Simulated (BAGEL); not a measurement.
**HF/3-21G (density fitting with qzvpp-jkfit) run of CH4AlNO (SMILES N[C](=O)[AlH2])**

What is the vertical singlet–triplet gap of CH4AlNO at HF/3-21G (density fitting with qzvpp-jkfit)? 

The results are computed with BAGEL 1.2.2.

## (1) The system as given

The species is CH4AlNO (8 atoms), meant as a singlet with charge 0. SMILES: `N[C](=O)[AlH2]`. The shape is that of a PBE0-D4/def2-TZVP optimisation. This is one conformer, not always the lowest.

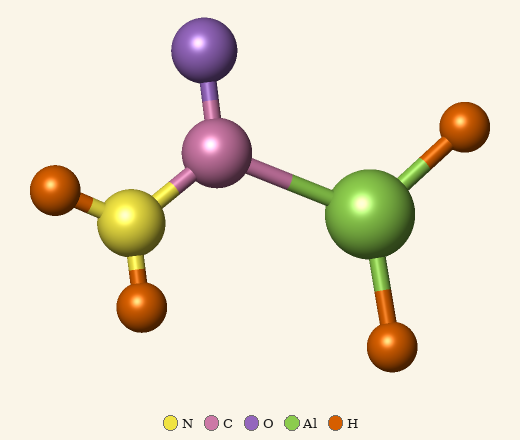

Viewed from a chosen angle; nitrogen yellow, carbon pink, oxygen purple, aluminium green, hydrogen orange.

## (2) The energy at HF/3-21G (density fitting with qzvpp-jkfit)

Contents of input.json:

```json
{ "bagel" : [

{
  "title" : "molecule",
  "basis" : "3-21g",
  "df_basis" : "qzvpp-jkfit",
  "angstrom" : "true",
  "geometry" : [
    { "atom" : "N", "xyz" : [    0.485000,    0.783600,    1.120300 ] },
    { "atom" : "C", "xyz" : [   -0.361200,    0.556400,    0.082300 ] },
    { "atom" : "O", "xyz" : [   -1.264800,    1.333400,   -0.188100 ] },
    { "atom" : "Al", "xyz" : [   -0.166600,   -1.082600,   -1.070200 ] },
    { "atom" : "H", "xyz" : [    1.228100,    0.145700,    1.341300 ] },
    { "atom" : "H", "xyz" : [    0.368500,    1.613300,    1.684600 ] },
    { "atom" : "H", "xyz" : [   -1.194900,   -1.277800,   -2.250500 ] },
    { "atom" : "H", "xyz" : [    0.998000,   -2.129000,   -0.775700 ] }
  ]
},
{
  "title" : "hf"
},
{
  "title" : "print",
  "file" : "orbitals.molden",
  "orbitals" : "true"
}

]}
```

Started as:

```console
$ BAGEL_NUM_THREADS=1 BAGEL input.json > input.out
```

The log of the run:

```text
* using 1 threads per process

  ===============================================================
  ===============================================================

  *** Geometry ***

  { "atom" : "N", "xyz" : [      0.916517,      1.480789,      2.117060 ] },
  { "atom" : "C", "xyz" : [     -0.682569,      1.051444,      0.155524 ] },
  { "atom" : "O", "xyz" : [     -2.390126,      2.519761,     -0.355457 ] },
  { "atom" : "Al", "xyz" : [     -0.314828,     -2.045818,     -2.022385 ] },
  { "atom" : "H", "xyz" : [      2.320773,      0.275333,      2.534690 ] },
  { "atom" : "H", "xyz" : [      0.696364,      3.048695,      3.183433 ] },
  { "atom" : "H", "xyz" : [     -2.258034,     -2.414692,     -4.252829 ] },
  { "atom" : "H", "xyz" : [      1.885947,     -4.023227,     -1.465861 ] },

  Number of auxiliary basis functions:      429

  Since a DF basis is specified, we compute 2- and 3-index integrals:
    o Being stored without compression. Storage requirement is 0.008 GB

  Number of basis functions:       48
  Number of electrons      :       38

    * METHOD: MOLECULE                             0.13

  *** RHF ***

  === Nuclear Repulsion ===
   140.2311292414

      * DIIS with orbital gradients will be used.

  === RHF iteration (3-21g) ===
      0       -408.97689095          0.02730464           0.02
      1       -409.06581871          0.01986680           0.02
      2       -409.12731925          0.00277720           0.02
      3       -409.12958858          0.00131021           0.02
      4       -409.13010167          0.00033558           0.02
      5       -409.13021075          0.00015149           0.02
      6       -409.13022467          0.00005692           0.02
      7       -409.13022687          0.00001257           0.02
      8       -409.13022694          0.00000292           0.02
      9       -409.13022694          0.00000096           0.02
     10       -409.13022694          0.00000037           0.02
     11       -409.13022694          0.00000009           0.02
     12       -409.13022694          0.00000004           0.02
     13       -409.13022694          0.00000001           0.02
     14       -409.13022694          0.00000001           0.02
    * SCF iteration converged.

    * Permanent dipole moment:
           (   -1.122654,     0.675163,    -0.573659) a.u.

    * METHOD: HF                                   0.43

    * METHOD: PRINT                                0.01

  ===============================================================
```

It took 0.7 s on 1 thread of Arm Neoverse V1, shared host.

## (3) The triplet, same level

Changes to input.json since step 2:

```diff
@@ -6,3 +6,3 @@
   "df_basis" : "qzvpp-jkfit",
-  "angstrom" : "true",
+  "angstrom" : true,
   "geometry" : [
@@ -19,3 +19,4 @@
 {
-  "title" : "hf"
+  "title" : "uhf",
+  "nopen" : 2
 },
@@ -24,3 +25,3 @@
   "file" : "orbitals.molden",
-  "orbitals" : "true"
+  "orbitals" : true
 }
```

Started as:

```console
$ BAGEL_NUM_THREADS=1 BAGEL input.json > input.out
```

The log of the run:

```text
* using 1 threads per process

  ===============================================================
  ===============================================================

  *** Geometry ***

  { "atom" : "N", "xyz" : [      0.916517,      1.480789,      2.117060 ] },
  { "atom" : "C", "xyz" : [     -0.682569,      1.051444,      0.155524 ] },
  { "atom" : "O", "xyz" : [     -2.390126,      2.519761,     -0.355457 ] },
  { "atom" : "Al", "xyz" : [     -0.314828,     -2.045818,     -2.022385 ] },
  { "atom" : "H", "xyz" : [      2.320773,      0.275333,      2.534690 ] },
  { "atom" : "H", "xyz" : [      0.696364,      3.048695,      3.183433 ] },
  { "atom" : "H", "xyz" : [     -2.258034,     -2.414692,     -4.252829 ] },
  { "atom" : "H", "xyz" : [      1.885947,     -4.023227,     -1.465861 ] },

  Number of auxiliary basis functions:      429

  Since a DF basis is specified, we compute 2- and 3-index integrals:
    o Being stored without compression. Storage requirement is 0.008 GB

  Number of basis functions:       48
  Number of electrons      :       38

    * METHOD: MOLECULE                             0.13

  *** Open-shell HF ***

  === Nuclear Repulsion ===
   140.2311292414

      * DIIS with orbital gradients will be used.

  === UHF iteration (3-21g) ===
      0       -408.86586851          0.04862332           0.05
      1       -408.95249222          0.03952013           0.05
      2       -408.98759945          0.03050041           0.05
      3       -409.03106793          0.00479900           0.05
      4       -409.03772311          0.00376726           0.05
      5       -409.04443173          0.00206039           0.05
      6       -409.04681736          0.00066431           0.05
      7       -409.04697541          0.00042806           0.05
      8       -409.04705692          0.00029915           0.05
      9       -409.04709768          0.00013598           0.05
     10       -409.04710920          0.00005607           0.05
     11       -409.04711105          0.00002573           0.05
     12       -409.04711160          0.00001622           0.05
     13       -409.04711188          0.00000987           0.05
     14       -409.04711198          0.00000724           0.05
     15       -409.04711204          0.00000358           0.05
     16       -409.04711206          0.00000202           0.05
     17       -409.04711206          0.00000125           0.05
     18       -409.04711206          0.00000080           0.05
     19       -409.04711206          0.00000043           0.05
     20       -409.04711206          0.00000022           0.05
     21       -409.04711206          0.00000016           0.05
     22       -409.04711206          0.00000007           0.05
     23       -409.04711206          0.00000005           0.05
     24       -409.04711206          0.00000004           0.05
     25       -409.04711206          0.00000002           0.05
     26       -409.04711206          0.00000001           0.05
     27       -409.04711206          0.00000001           0.05
    * SCF iteration converged.

    * S^2 (UHF) is 2.0205

    * Permanent dipole moment:
           (   -0.670124,    -1.171843,    -1.635721) a.u.

    * METHOD: UHF                                  1.44

    * METHOD: PRINT                                0.01

  ===============================================================
```

It took 1.7 s on 1 thread of Arm Neoverse V1, shared host.

## (4) Summary of results

Level: HF/3-21G (density fitting with qzvpp-jkfit).

| quantity | value |
| --- | --- |
| singlet: total energy | -409.13023 Eh |
| singlet: dipole moment | 3.64 D |
| singlet: HOMO energy | -9.76 eV |
| singlet: LUMO energy | 0.71 eV |
| singlet: HOMO–LUMO gap | 10.48 eV |
| triplet: total energy | -409.04711 Eh |
| triplet: dipole moment | 5.39 D |
| triplet: ⟨S²⟩ | 2.021 |
| vertical energy of the triplet above the singlet | 2.262 eV |

What this shows: At this shape the triplet lies 2.26 eV (218 kJ/mol) above the singlet.
